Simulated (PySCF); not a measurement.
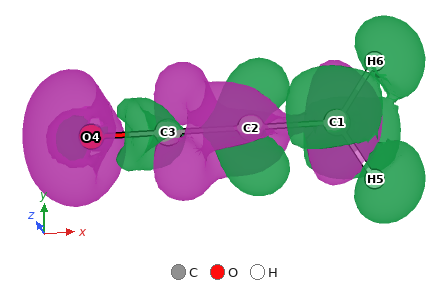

Figure 1: C$_{3}$H$_{2}$O, SMILES `C=C=C=O`. Change of the electron density in a uniform field of 0.51 V/Å, surfaces at ±0.006 e/Å³ (green: gain, purple: loss).

Method: CAM-B3LYP/6-31+G*; geometry: GFN2-xTB; program: PySCF. No frequency check shows the geometry to be a minimum. The basis has diffuse s and p functions alone, which still leaves polarisabilities too small, most of all across bonds.

The field was applied in both directions; the picture shows the one opposite to the script's first.

Q: Along which Cartesian direction does the field point?

A: Along −x: electrons gather on the +x side, against the field.

Q: What dipole is induced, and what polarisability does it imply?

A: The induced dipole is 1.90 D (along the field); α along this axis, from the fields in both directions, is 74 bohr³ (11.0 Å³).

The PySCF run took 32 s on 1 thread of Intel(R) Xeon(R) Processor @ 2.50GHz (Skylake/Cascade Lake), on a shared host, peak memory 0.37 GiB.
